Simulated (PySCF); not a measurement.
**NMR shielding calculation of C₆H₈F₂O**

C₆H₈F₂O, computed with GIAO PBE0/pcSseg-1 NMR shielding, non-relativistic, gas phase (PySCF 2.14.0).

The geometry comes from this level: GFN2-xTB. Figures and captions count atoms from 1; the log counts them from 0 in places.

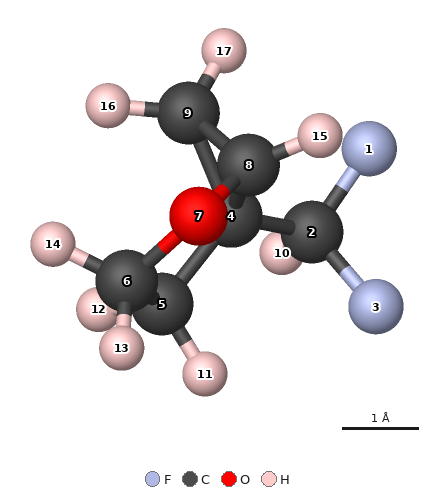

**Figure 1.** The input geometry (ball-and-stick view, seen at a tilt; atoms are numbered from 1 in the order of the input).

The input
```
{"job": {"xc": "PBE0", "basis": "pcSseg-1", "kind": "nmr", "pop": false}, "charge": 0, "multiplicity": 1}
F     -2.619436     0.201842     0.958890
C     -1.755245     0.831322     0.127288
F     -1.530496     2.055239     0.674213
C     -0.472740     0.060904    -0.021254
C      0.609520     0.655717    -0.902483
C      1.896873     0.028214    -0.329560
O      1.626974    -0.371563     1.004631
C      0.258041    -0.576575     1.129090
C     -0.454410    -1.440875     0.124976
H     -2.274887     0.995430    -0.832255
H      0.615096     1.740659    -0.786042
H      0.484817     0.412502    -1.957234
H      2.733620     0.728154    -0.298533
H      2.196464    -0.844806    -0.923420
H     -0.072040    -0.532282     2.155620
H      0.117731    -2.016498    -0.584735
H     -1.366881    -1.915353     0.450897
```

The first line tells a small driver script what to run in PySCF; the rest is the geometry in Å.

Run on 1 CPU thread, shared host.

Run as:
```bash
OMP_NUM_THREADS=1 python <driver script> task.json out
```

The program's output
```
coarse grid: 14736 points
cycle   1  E = -507.5340378792  dE =  1.566e+00  |g| = 8.208e-01  |ddm| = 3.757e+00
cycle   2  E = -507.4202345949  dE =  1.138e-01  |g| = 1.191e+00  |ddm| = 1.486e+00
cycle   3  E = -507.6496282117  dE = -2.294e-01  |g| = 9.547e-02  |ddm| = 9.909e-01
cycle   4  E = -507.6510844903  dE = -1.456e-03  |g| = 4.829e-02  |ddm| = 1.201e-01
cycle   5  E = -507.6515993185  dE = -5.148e-04  |g| = 8.336e-03  |ddm| = 5.158e-02
cycle   6  E = -507.6516102742  dE = -1.096e-05  |g| = 3.217e-03  |ddm| = 9.454e-03
cycle   7  E = -507.6516119810  dE = -1.707e-06  |g| = 5.249e-04  |ddm| = 2.452e-03
final grid: 144640 points
cycle   8  E = -507.7298584874  dE = -5.848e-05  |g| = 1.243e-02  |ddm| = 4.302e-02
cycle   9  E = -507.7298239384  dE =  3.455e-05  |g| = 1.877e-02  |ddm| = 2.414e-02
cycle  10  E = -507.7298887576  dE = -6.482e-05  |g| = 1.308e-03  |ddm| = 1.476e-02
cycle  11  E = -507.7298891201  dE = -3.625e-07  |g| = 3.056e-04  |ddm| = 1.554e-03
cycle  12  E = -507.7298891379  dE = -1.779e-08  |g| = 9.709e-05  |ddm| = 4.086e-04
cycle  13  E = -507.7298891396  dE = -1.681e-09  |g| = 2.338e-05  |ddm| = 1.218e-04
cycle  14  E = -507.7298891397  dE = -9.686e-11  |g| = 5.499e-06  |ddm| = 2.596e-05
```

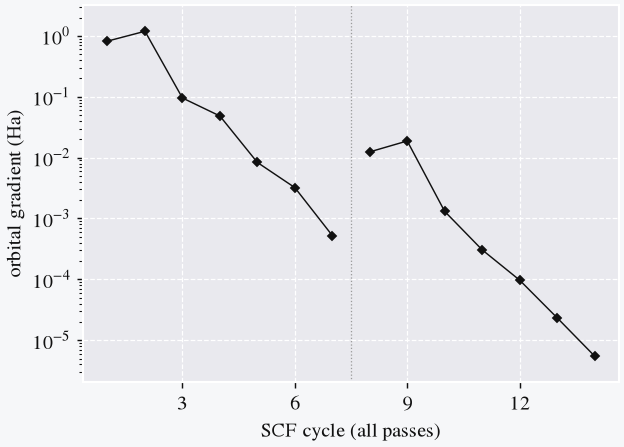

**Figure 2.** Convergence of the self-consistent field: orbital gradient against the SCF cycle. The dotted line marks the change from a coarse to the final integration grid. The first 7 cycles use a coarse grid, the final grid takes over at cycle 8, and the field converges after 14 cycles in all.

```
converged SCF energy = -507.7298891397

GIAO shielding tensors (ppm)
atom      isotropic    diamagn.    paramagn.     s11        s22        s33       span
  0 F      319.135     472.466    -153.331    219.191    344.702    393.512    174.320
  1 C       65.851     234.097    -168.246     44.498     71.133     81.922     37.424
  2 F      315.331     473.055    -157.723    218.460    350.738    376.796    158.335
  3 C      154.247     257.853    -103.606    115.208    138.952    208.582     93.374
  4 C      154.673     245.743     -91.070    128.359    162.788    172.871     44.512
  5 C      118.006     245.254    -127.248     71.592    110.329    172.099    100.507
  6 O      287.876     395.635    -107.759    195.206    321.880    346.541    151.336
  7 C      122.734     248.485    -125.751     72.574    103.450    192.180    119.606
  8 C      173.531     253.168     -79.638    157.085    172.051    191.456     34.371
  9 H       25.118      27.363      -2.246     22.716     23.259     29.379      6.663
 10 H       29.375      30.357      -0.982     24.054     28.030     36.041     11.986
 11 H       29.945      29.905       0.040     26.085     26.774     36.977     10.891
 12 H       27.445      28.127      -0.682     22.496     25.723     34.115     11.620
 13 H       27.981      29.531      -1.550     23.546     25.702     34.696     11.150
 14 H       27.570      31.470      -3.900     22.059     26.582     34.069     12.010
 15 H       30.739      31.626      -0.886     24.203     29.935     38.081     13.878
 16 H       30.925      31.628      -0.703     24.915     27.985     39.875     14.960
```

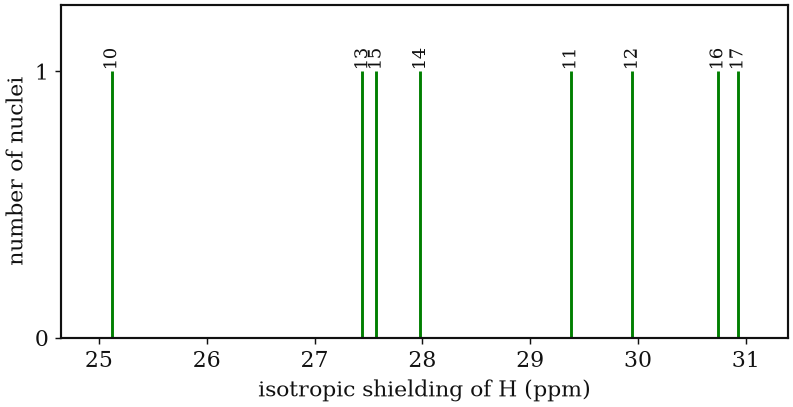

**Figure 3.** Isotropic shieldings of the hydrogen nuclei in this fixed geometry, labelled by atom number; shielding grows to the right, so chemical shift grows to the left. The least shielded is H10 (25.1 ppm), the most shielded H17 (30.9 ppm).

Key numbers

| quantity | value |
| --- | --- |
| outcome | converged |
| total energy | −507.729889 hartree |
| HOMO | −7.03 eV |
| LUMO | 1.36 eV |
| dipole moment | 2.75 D |
| isotropic shielding, F | 315.3 to 319.1 ppm |
| isotropic shielding, C | 65.9 to 173.5 ppm |
| isotropic shielding, O | 287.9 ppm |
| isotropic shielding, H | 25.1 to 30.9 ppm |
| wall time | 24 s |
| peak memory | 0.98 GiB |

Hardware used: one thread of AMD EPYC 7B13. The machine was shared with other jobs.
